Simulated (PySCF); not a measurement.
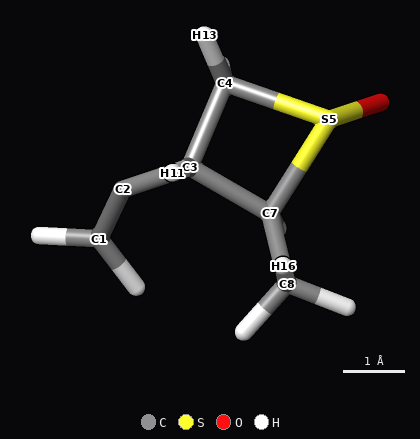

**Figure 1.** The structure as given in the input (stick view, seen at a tilt; atoms are numbered from 1 in the order of the input).

## Run report: C₆H₉OS, EPR calculation

- system: C₆H₉OS, multiplicity 2
- method: UKS B3LYP, pcH-1 on C H O S, non-relativistic, mean-field spin-orbit, GIAO (PySCF 2.14.0)

It belongs to a series of runs on one base structure; here: H added to sp C.

The program's output
```
UKS, coarse grid
  cycle   1  E = -707.13256799  |g| = 7.18e-01
  cycle   2  E = -705.80465340  |g| = 1.87e+00
  cycle   3  E = -707.28805538  |g| = 2.83e-01
  cycle   4  E = -707.32339960  |g| = 1.27e-01
  cycle   5  E = -707.33087424  |g| = 3.66e-02
  cycle   6  E = -707.33146895  |g| = 1.19e-02
  cycle   7  E = -707.33154336  |g| = 5.06e-03
  cycle   8  E = -707.33156117  |g| = 2.14e-03
  cycle   9  E = -707.33156865  |g| = 1.21e-03
  cycle  10  E = -707.33157168  |g| = 5.50e-04
UKS, final grid
  cycle   1  E = -707.33159139  |g| = 6.79e-04
  cycle   2  E = -707.33159112  |g| = 1.19e-03
  cycle   3  E = -707.33159179  |g| = 2.26e-04
  cycle   4  E = -707.33159183  |g| = 1.39e-04
  cycle   5  E = -707.33159188  |g| = 8.38e-05
  cycle   6  E = -707.33159188  |g| = 2.03e-05
E = -707.33159188 Eh   <S^2> = 0.7583 (exact 0.7500)
g shifts (ppm)      1          2          3
  rmc          -156       -156       -156
  gc             35          7          5
  oz_so        -527        209       1311
  total        -648         60       1160
hyperfine (MHz)  atom isotope    a_iso     a_fc   dipolar eigenvalues
    0   13C      -7.79      -7.79    -16.80      1.94     14.85
    1   13C     251.38     251.53    -80.03    -60.79    140.82
    2   13C       7.95       7.95     -5.08     -4.20      9.29
    3   13C      19.08      19.09     -1.81     -1.12      2.93
    4   33S       0.04       0.04     -1.76     -0.97      2.73
    5   17O      -1.07      -1.03     -5.20      2.34      2.86
    6   13C      56.27      56.29     -8.80     -7.77     16.57
    7   13C      -1.68      -1.68     -0.67     -0.54      1.20
    8    1H     176.69     176.69     -4.43     -1.83      6.27
    9    1H     118.71     118.72     -6.29     -5.03     11.32
   10    1H      24.31      24.31     -6.64     -4.90     11.54
   11    1H      -1.47      -1.47     -3.65     -2.67      6.31
   12    1H      -1.60      -1.60     -2.71     -1.94      4.66
   13    1H      -4.65      -4.65     -5.48     -1.05      6.53
   14    1H       7.87       7.87     -1.17     -0.74      1.91
   15    1H       0.32       0.32     -1.49     -1.05      2.55
   16    1H       1.85       1.85     -1.85     -1.36      3.22
```

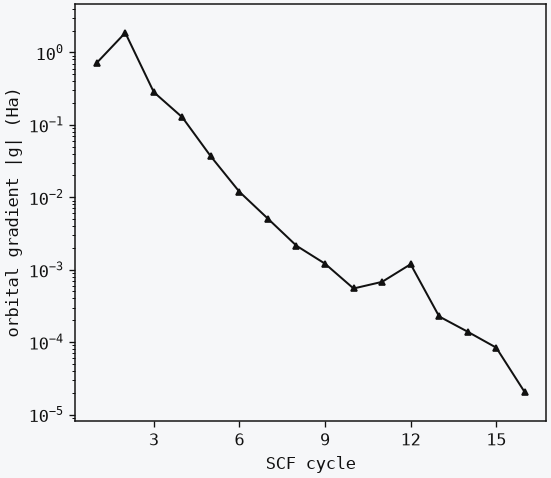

**Figure 2.** Convergence of the self-consistent field: orbital gradient |g| against the SCF cycle. All cycles printed in the log are drawn one after another.

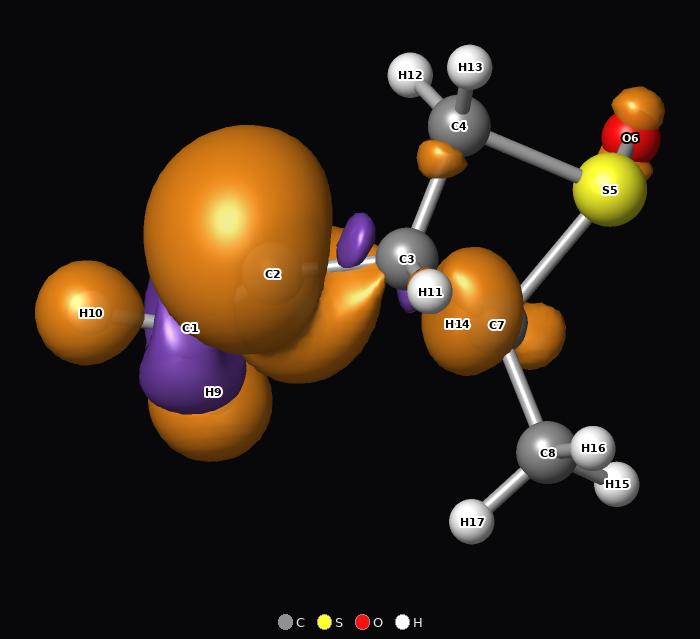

**Figure 3.** Isosurfaces of the spin density at +0.015 (orange) and −0.015 e/Å³ (purple), seen face on. The unpaired spin (1 electron) lies mostly on C2 (about 0.7), in electrons by Hirshfeld's partition.

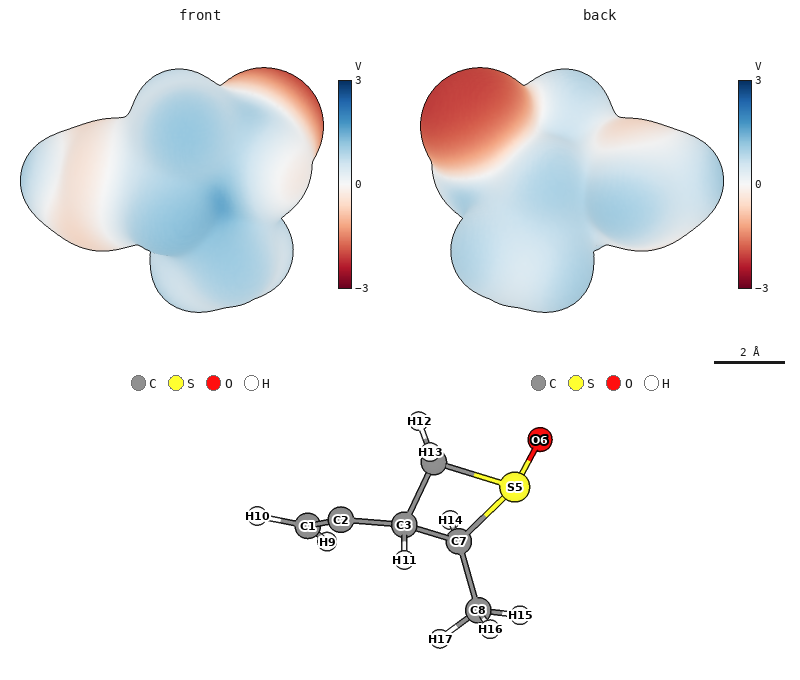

**Figure 4.** The molecular electrostatic potential painted on the density surface at 0.002 e/bohr³, seen at a tilt and from behind; red is negative and blue positive. The bare structure is drawn below in the same view.

This output came from the following input.

The input
```
{"job": {"kind": "epr", "basis": "pcH-1"}, "charge": 0, "multiplicity": 2}
C      1.808323     0.117132    -1.889070
C      1.576982    -0.377072    -0.716791
C      0.631902    -0.404266     0.377654
C     -0.038791    -1.758521     0.637525
S     -1.649902    -0.938279     1.090101
O     -2.713940    -1.453935     0.234657
C     -0.692462     0.383242     0.168180
C     -0.759654     1.777782     0.735400
H      1.152199     0.824457    -2.401880
H      2.696861    -0.137534    -2.448574
H      1.115916    -0.044679     1.291953
H     -0.182471    -2.338667    -0.270090
H      0.394461    -2.372623     1.421198
H     -1.015193     0.343954    -0.872136
H     -1.762776     2.184053     0.621480
H     -0.506648     1.773253     1.794179
H     -0.061805     2.433734     0.216302
```

The first line tells a small driver script what to run in PySCF; the rest is the geometry in Å.

Command:
```bash
OMP_NUM_THREADS=1 python <driver script> task.json out
```

Key numbers

```json
{"quantity": "outcome", "value": "converged"}
{"quantity": "total energy", "value": "−707.331592 hartree"}
{"quantity": "⟨S²⟩", "value": "0.758"}
{"quantity": "isotropic g", "value": "2.0025"}
{"quantity": "hardware", "value": "1 CPU thread, shared host"}
{"quantity": "wall time", "value": "1.7 min"}
{"quantity": "peak memory", "value": "0.97 GiB"}
```

Hardware: one thread of Arm Neoverse V2. The machine was shared with other jobs.
